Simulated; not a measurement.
# PN (triplet): trial inputs and their diagnosis

3 inputs are run for PN (triplet) as typed; the log has to tell whether the result can be used and what must change.

Method: the settings change from run to run; program: unnamed code, Gaussian basis.

12 further runs of the same task are left out: 3 that didn't finish, 9 set aside as unsound or not needed. Runs told in other sessions of the task aren't counted.

## 1. The system

The geometry is a PBE0/def2-TZVP stationary point (not a proven minimum) of the parent state, kept for this charge and spin.

2 atoms, charge 0, spin multiplicity 3.

Atoms are counted from 1 here; the program's logs count them from 0.

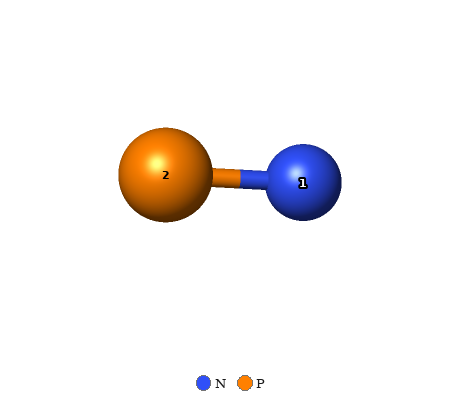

The geometry (nitrogen blue, phosphorus orange); atoms are numbered from 1 in the order of the file.

## 2. Input 1

in.yaml reads:

```yaml
crystal:
  periodic: [false, false, false]
  atoms:
    - {symbol: N, position_ang: [0.000000, 0.000000, 0.000000]}
    - {symbol: P, position_ang: [0.000000, 0.000000, 1.479400]}
basis:
  gaussian: {orbitals: "6-31++G**"}
magnetization: {spin_polarized: false, initial_magnetization: 2}
correlation: {method: sc_nevpt2, electrons: valence}
scf: {lower_state_search: off}
```

Started as:

```sh
dft run in.yaml --threads 1 --pin off --events-out ev --progress --plain --max-ram 2393MiB
```

Standard output:

```text
Error: this correlation method needs an active space: name one as the reference
```

Wall time 0.03 s (1 thread of Arm Neoverse V1, shared host).

**Diagnosis.** The run was refused. This method needs an active space and has none. Fix: add an active_space block.

## 3. Input 2

in.yaml reads:

```yaml
crystal:
  periodic: [false, false, false]
  atoms:
    - {symbol: N, position_ang: [0.000000, 0.000000, 0.000000]}
    - {symbol: P, position_ang: [0.000000, 0.000000, 1.479400]}
basis:
  gaussian: {orbitals: cc-pVDZ}
magnetization: {spin_polarized: false, initial_magnetization: 2}
correlation: {active_space: {window: {electrons: 4, orbitals: 4}, states: [{multiplicity: 3, weights: [-1, 1]}]}}
```

Same command.

Standard output:

```text
Error: set 0 asks for 2 states and needs as many positive weights; it has [-1.0, 1.0]
```

Wall time 0.03 s (1 thread of Arm Neoverse V1, shared host).

What is wrong: The run was refused. The list of states asked for (weights, spin or count) can't be met. To mend it, mend what the message names.

## 4. Input 3

in.yaml reads:

```yaml
crystal:
  periodic: [false, false, false]
  atoms:
    - {symbol: N, position_ang: [0.000000, 0.000000, 0.000000]}
    - {symbol: P, position_ang: [0.000000, 0.000000, 1.479400]}
basis:
  gaussian: {orbitals: cc-pVDZ}
magnetization: {spin_polarized: false, initial_magnetization: 2}
correlation: {method: mrci, electrons: outside_noble_gas}
scf: {lower_state_search: light}
```

Launched as before.

Standard output:

```text
Error: YAML parse error: error: line 9 column 23: unknown variant `mrci`, expected one of mp2, rpa, ccsd, ccsd_t, bccd, bccd_t, ccsdt, ccsdt_q, ccsdt_q_b, ccsdtq, fci, sc_nevpt2, fic_nevpt4_sd, fic_mrcisd_q, fic_mrcisd_q_relaxed
  --> <input>:9:23
   |
 7 |   gaussian: {orbitals: cc-pVDZ}
 8 | magnetization: {spin_polarized: false, initial_magnetization: 2}
 9 | correlation: {method: mrci, electrons: outside_noble_gas}
   |                       ^ unknown variant `mrci`, expected one of mp2, rpa, ccsd, ccsd_t, bccd, bccd_t, ccsdt, ccsdt_q, ccsdt_q_b, ccsdtq, fci, sc_nevpt2, fic_nevpt4_sd, fic_mrcisd_q, fic_mrcisd_q_relaxed
10 | scf: {lower_state_search: light}
   |
```

Run time: 0.03 s. Hardware: 1 thread of Arm Neoverse V1, shared host.

Diagnosis: The run was refused. The method's name isn't one that the program knows. Cure: name one from the list in the message.

## 5. How the runs ended

```
input                  level    ended                                                               cause    time
    1  'sc_nevpt2'/6-31++G**  refused                      this method needs an active space and has none  0.03 s
    2    CASSCF(4,4)/cc-pVDZ  refused  the list of states asked for (weights, spin or count) can't be met  0.03 s
    3         'mrci'/cc-pVDZ  refused                  the method's name isn't one that the program knows  0.03 s
```

3 refused.
